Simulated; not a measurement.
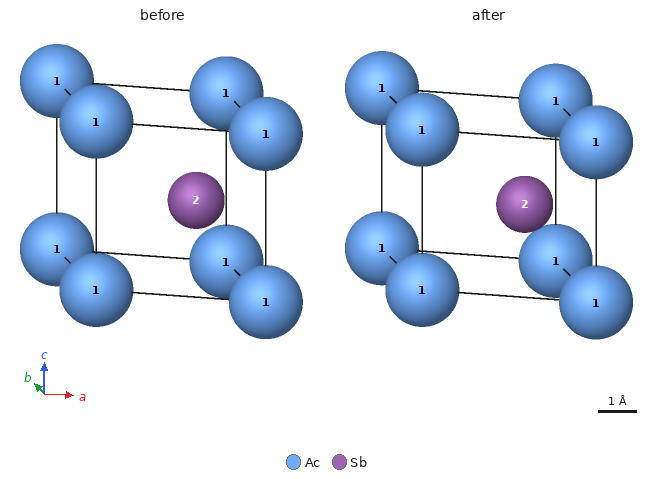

The structure of crystalline AcSb (built on the WC type) (coarse preliminary run) before (left) and after (right) a relaxation, at one scale.

Style: spheres-only. Shown: the cell of the calculation, slightly off an axis.

The calculation used an electronic-structure code, DFT PBE, scalar-relativistic, plane waves, PAW. Settings: plane-wave cutoff 600 eV; k-point mesh 6 × 6 × 4; occupations gaussian; smearing width 0.05 eV; no spin polarisation; cell relaxed at fixed volume; force threshold 0.04 eV/Å; at most 40 steps.

What changed between the two?

The energy falls by 38.5 meV per atom in 1 accepted move (2 points after the start). All forces vanish by symmetry, so only the cell relaxes. Pressure: −5.14 GPa at the start and −4.69 GPa at the end. At 1 point the geometry stayed and the basis and grid were re-selected for the new cell (energy shift of less than 0.05 meV per atom at most each time). No atom moves by more than 0.005 Å relative to the cell. The drawn cell changes at constant volume: a = b 4.769 → 4.888 Å (+2.5 %), c 4.654 → 4.430 Å (−4.8 %). Near-neighbour distances that change, for instance: Ac1–Sb2 3.605 → 3.587 Å. Bond angles that change, for instance: Sb2–Ac1–Sb2 80.4° → 76.3°, Ac1–Sb2–Ac1 80.4° → 76.3°, Ac1–Sb2–Ac1 82.8° → 85.9°. The space group stays P-6m2 (No. 187).

Timing: the PBE fixed-volume relaxation behind this (2 atoms in its input) took 13 s of wall time on 2 threads of Arm Neoverse V1. Command: `dft run input.yaml --threads 2 --pin off --max-ram 3072MiB --backend cpu --events-out ev --progress --plain --runs-dir out`. The host was shared, so the time is rough. The program was a development build.
